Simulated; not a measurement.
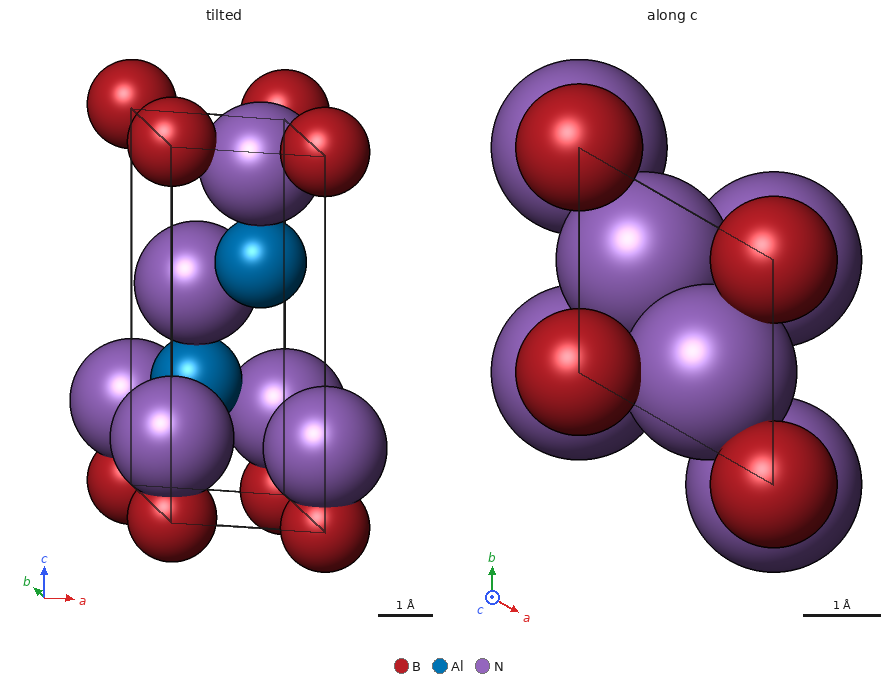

Crystal structure, space-filling style, seen slightly off an axis and along the c axis. Lines trace the edges of the conventional unit cell.

Al$_{2}$BN$_{3}$, space group P3m1 (No. 156), a = 2.941 Å, b = 2.941 Å, c = 7.180 Å, α = 90.00°, β = 90.00°, γ = 120.00°. Provenance: a structure type filled with these elements by a generator (whether the compound takes this form wasn't checked). Earlier steps of the study, as a rule a relaxation of our own, may have changed the cell and positions, so they can lie some per cent off the listed ones. A calculation with the program used it as input.

This one geometry was computed with an electronic-structure code (DFT, plane waves, PAW) at four levels of theory: PBE0, PBE, HSE06 and r2SCAN. It was relaxed beforehand with r2SCAN.

Q: Which level gives the highest pressure at this volume, and what does that say about its equilibrium volume?

A: Highest: PBE (4.6 GPa), which points to the largest equilibrium volume. Lowest, with the smallest volume: PBE0 (-1.7 GPa) and HSE06 (-1.6 GPa). Levels within 0.5 GPa of each other can't be told apart.

Q: How does the band gap change with the level of theory?

A: PBE: a gap of 3.13 eV, indirect; r2SCAN: a gap of 3.67 eV, indirect; HSE06: a gap of 4.30 eV, indirect; PBE0: a gap of 5.03 eV, indirect.

Q: Collect the results in a table.

A:
| level | cutoff (eV) | k-mesh of the run's cell | gap (eV) | pressure (GPa) |
| --- | --- | --- | --- | --- |
| PBE0 | 420 | 6×6×2 | 5.03 | -1.7 |
| PBE | 420 | 12×12×4 | 3.13 | 4.6 |
| HSE06 | 420 | 6×6×2 | 4.30 | -1.6 |
| r2SCAN | 500 | 12×12×4 | 3.67 | 0.0 |

Gaps are taken on the k-mesh, the band path or extra points of each run.

Wall-clock times with 6 atoms in the input: PBE band structure, 2.7 s; r2SCAN single point, 4.4 s; PBE0 single point, 22 s; HSE06 single point, 23 s. They ran on 4 threads of Intel Xeon Platinum 8259CL (Skylake/Cascade Lake). Launch command: `dft run input.yaml --threads 4 --pin off --max-ram 6451MiB --backend cpu --events-out ev --progress --plain --runs-dir out`. This isn't a like-for-like benchmark. The hosts were shared, and the program was a development build.
